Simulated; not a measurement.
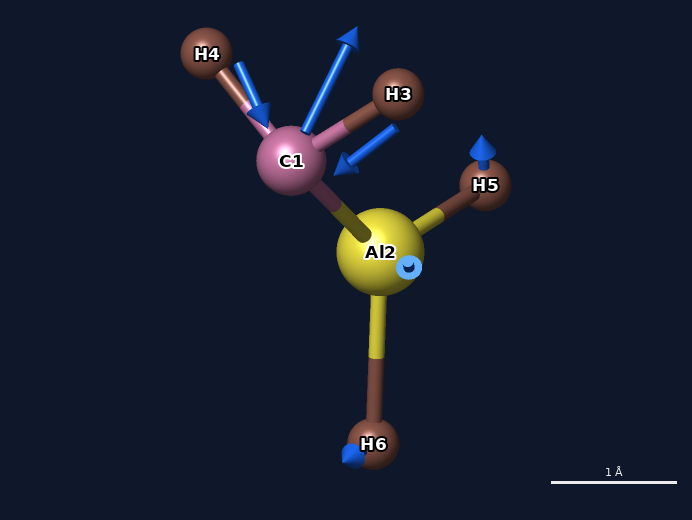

Arrows show the forces on the atoms, 0.8 Å of arrow for 1 eV/Å; forces under a tenth of the largest aren't drawn. The species has charge −1 and is a spin singlet. Level of theory: CAM-B3LYP-D4/def2-TZVPPD.

**On which atom is the force largest, and how large is it?**

On C1: 1.22 eV/Å.

**Which bond do the forces act along most?**

C1–H3, now 1.137 Å: the forces pull its atoms together, so a first step downhill shortens it.

List the force components in the frame of the picture (x right, y up, z towards the viewer), in eV/Å.

| atom | Fx | Fy | Fz |
| --- | --- | --- | --- |
| C1 | 0.53 | 1.07 | −0.24 |
| Al2 | 0.03 | −0.14 | −0.35 |
| H3 | −0.63 | −0.49 | −0.24 |
| H4 | 0.30 | −0.65 | 0.21 |
| H5 | −0.02 | 0.33 | 0.26 |
| H6 | −0.20 | −0.12 | 0.35 |

Timing: the CAM-B3LYP-D4/def2-TZVPPD run behind this (6 atoms in its input) needed 1 s of wall time on 4 threads (processor not recorded). The program was a development build.
